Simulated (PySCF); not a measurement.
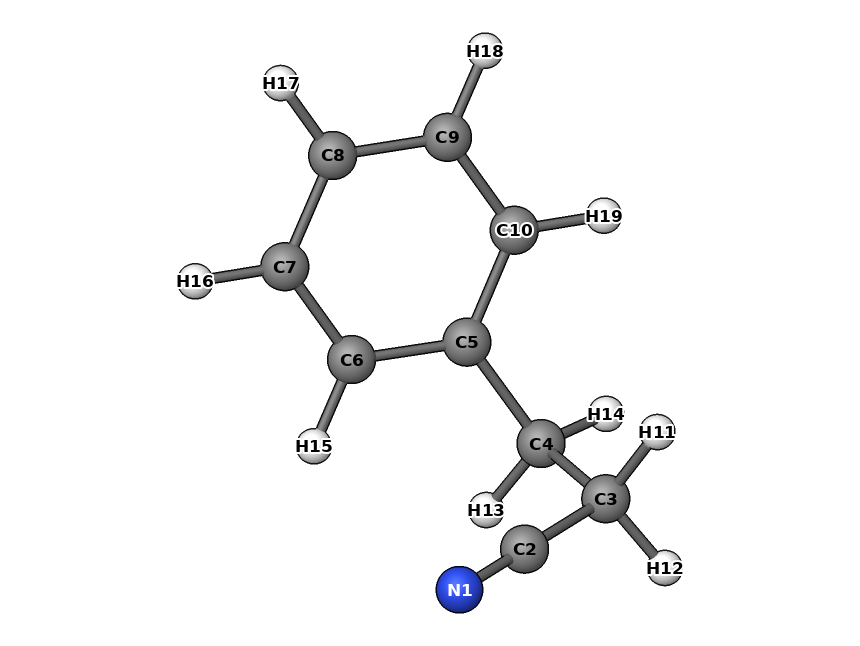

The questions are on isotropic NMR shieldings of the H atoms. The geometry was computed by an optimisation with GFN2-xTB. No frequency run is at hand to confirm it as a minimum. Level of theory: GIAO PBE0/pcSseg-1 NMR shielding, non-relativistic, gas phase (PySCF 2.14.0).

List the isotropic NMR shieldings of the H atoms.

```json
{"atom": "H11", "σ (ppm)": "29.54"}
{"atom": "H12", "σ (ppm)": "29.13"}
{"atom": "H13", "σ (ppm)": "28.94"}
{"atom": "H14", "σ (ppm)": "28.89"}
{"atom": "H15", "σ (ppm)": "23.84"}
{"atom": "H16", "σ (ppm)": "23.96"}
{"atom": "H17", "σ (ppm)": "24.07"}
{"atom": "H18", "σ (ppm)": "24.03"}
{"atom": "H19", "σ (ppm)": "24.27"}
```

The PBE0/pcSseg-1 NMR shielding run behind this (19 atoms in its input) took 38 s of wall time on one thread (processor not recorded).
